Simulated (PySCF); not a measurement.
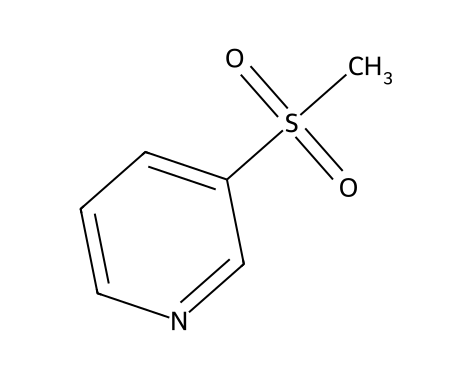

2D structure.

**Transcribe the drawing into SMILES.**

CS(=O)(=O)c1cccnc1

**What is the molecular formula?**

C6H7NO2S.

**An optimisation with PBE0-D3(BJ)/def2-SVP gave a structure of which point group?**

C1. Other conformers may differ.

More results for the same structure follow; atom numbers are the same in all pictures, views and colours differ. The geometry was computed by an optimisation with PBE0-D3(BJ)/def2-SVP. No frequency run is at hand to confirm it as a minimum.

**Shape**

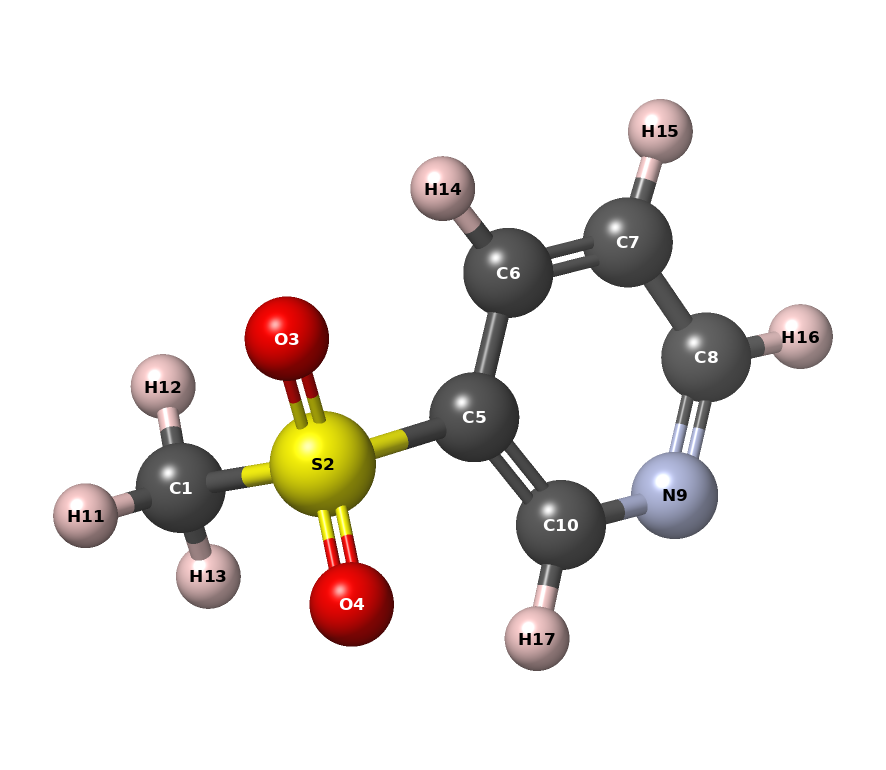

Atoms carry their numbers in the input. No frequency run is at hand to confirm it as a minimum.

Estimate the angles C1–S2–C5, S2–C1–H12, S2–C5–C6, O3–S2–O4, O3–S2–C5, C5–C6–C7, C5–C6–H14, C5–C10–N9, C6–C7–C8, C7–C8–H16, C8–C7–H15, N9–C10–H17.

```csv
angle,degrees
C1–S2–C5,103.7
S2–C1–H12,109.3
S2–C5–C6,119.9
O3–S2–O4,121.4
O3–S2–C5,107.5
C5–C6–C7,117.5
C5–C6–H14,119.9
C5–C10–N9,122.3
C6–C7–C8,118.4
C7–C8–H16,120.0
C8–C7–H15,120.4
N9–C10–H17,117.7
```

**Excitation**

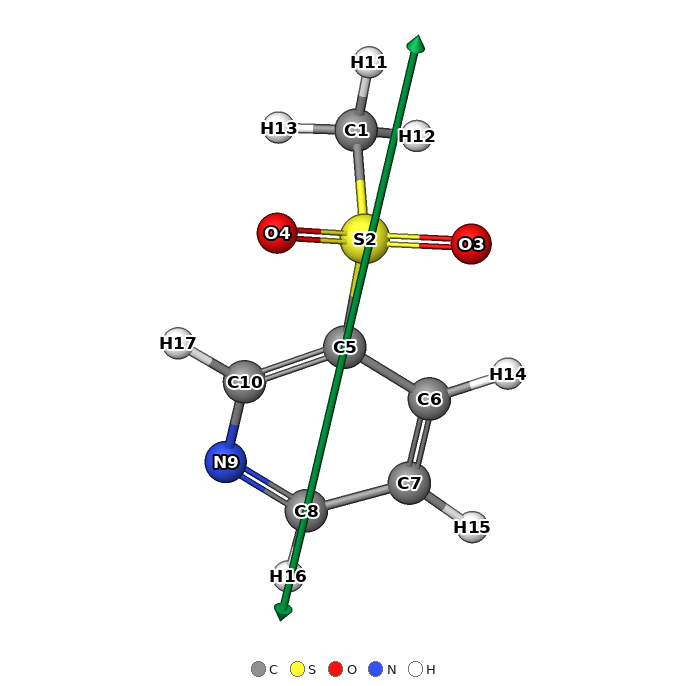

The double arrow shows the direction of the transition dipole to excited singlet state 3 (its length means nothing). No frequency run is at hand to confirm it as a minimum. Method: TDDFT PBE0/def2-SVPD, vertical, IEF-PCM chloroform (non-equilibrium linear response), core orbitals frozen in the response (PySCF 2.14.0).

**How is the transition polarised?**

Nearly parallel to the C6–C7 bond.

**Where does the transition lie, and how strong is it?**

5.51 eV (225 nm), oscillator strength 0.087, mainly HOMO−1 → LUMO (weight 0.64); transition dipole 2.04 D.

**Levels of theory compared**

No frequency run is at hand to confirm it as a minimum. Program: PySCF 2.14.0.

Tabulate HOMO energy (eV) at these levels: PBE0/def2-SVPD; PBE0/def2-SVPD in chloroform (IEF-PCM); PBE0/def2-SVPD in dimethylsulfoxide (IEF-PCM); PBE0/pcSseg-1 in chloroform (IEF-PCM); PBE0/pcSseg-1 in dimethylsulfoxide (IEF-PCM).

```csv
level,HOMO energy (eV)
PBE0/def2-SVPD,−7.97
PBE0/def2-SVPD in chloroform (IEF-PCM),−7.94
PBE0/def2-SVPD in dimethylsulfoxide (IEF-PCM),−7.96
PBE0/pcSseg-1 in chloroform (IEF-PCM),−7.92
PBE0/pcSseg-1 in dimethylsulfoxide (IEF-PCM),−7.94
```

**Ring current**

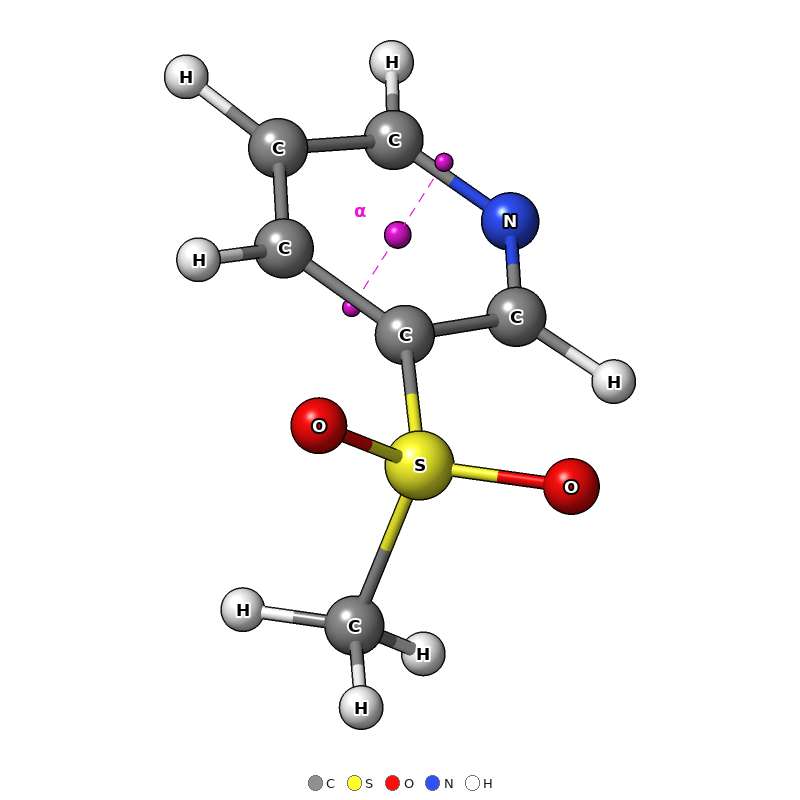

The small points mark where nucleus-independent chemical shifts (NICS) were computed: at the centre of each lettered ring and 1 Å above and below it. No frequency run is at hand to confirm it as a minimum. Method: GIAO PBE0/pcSseg-1 NMR shielding, non-relativistic, IEF-PCM chloroform (PySCF 2.14.0).

Give NICS(0), NICS(1) and the out-of-plane component NICS(1)zz for each ring (means of the two sides).

| ring | members | NICS(0) | NICS(1) | NICS(1)zz |
| --- | --- | --- | --- | --- |
| α | C5N | −8.1 | −11.4 | −28.1 |

Values in ppm.

**What do the values say about the ring currents?**

Ring α: diatropic, as in an aromatic ring. NICS is one index among several.

**NMR shielding**

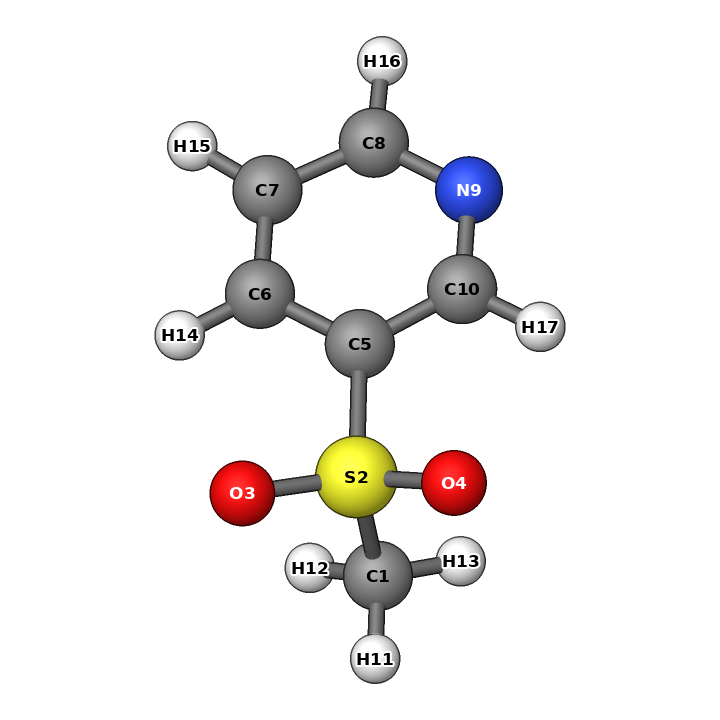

No frequency run is at hand to confirm it as a minimum. Properties computed with GIAO PBE0/pcSseg-1 NMR shielding, non-relativistic, IEF-PCM dimethylsulfoxide (PySCF 2.14.0). Principal shieldings σ11 ≤ σ22 ≤ σ33, span Ω = σ33 − σ11, skew κ = 3(σiso − σ22)/Ω.

Give the shielding tensors of the S atoms.

| atom | σ11 | σ22 | σ33 | σiso | Ω | κ |
| --- | --- | --- | --- | --- | --- | --- |
| S2 | 37.0 | 199.9 | 357.1 | 198.0 | 320.1 | −0.02 |

Shieldings and span in ppm.

Wall time of the runs with 17 atoms in the input: PBE0/pcSseg-1 NMR shielding (2 runs), 90 to 96 s each; TDDFT PBE0/def2-SVPD (3 runs), 2.2 to 2.6 min each; PBE0-D3(BJ)/def2-SVP geometry optimisation, 5.3 min. They ran on one thread (processor not recorded). Each time covers all that its run computed.
